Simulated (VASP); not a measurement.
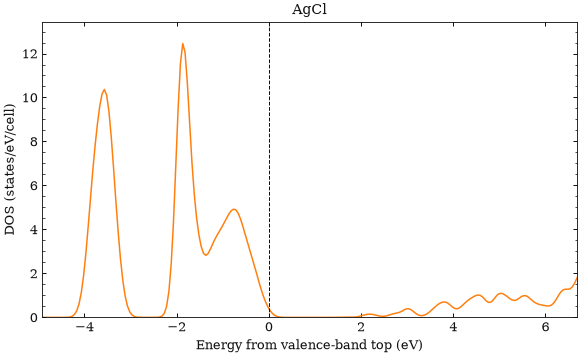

Density of states. Energies are counted from the top of the valence band. The curve is built from the levels of the k mesh with Gaussians 0.3 eV wide, which also blur the band edges.

The material is AgCl, space group I-4m2 (No. 119), 2 atoms in the cell, zincblende type, biaxial (xy) strain +4.2%.

Computed with VASP 6.6.1: DFT, r2SCAN, plane waves, PAW, 8×8×8 k mesh, 520 eV cutoff.

### Metal or insulator, going by the density of states?

There is a gap; over the k points computed it is 1.68 eV (direct among those points).

### How wide is the upper valence band?

The upper group of valence states starts about 2.0 eV under the valence-band top, with a gap beneath it; it holds about 10 electrons a cell.

### Where is the tallest peak of the filled states in the window?

Within the window shown, the tallest peak of the filled states lies 1.9 eV under the valence-band top, at about 12 states per eV and cell.

The r2SCAN single point behind this (2 atoms in its input) took 2.8 min (wall time) on one MPI rank of Intel Xeon Platinum 8488C. The command was `mpirun -np 1 vasp_std`. The host was shared with other jobs, which can slow a run.
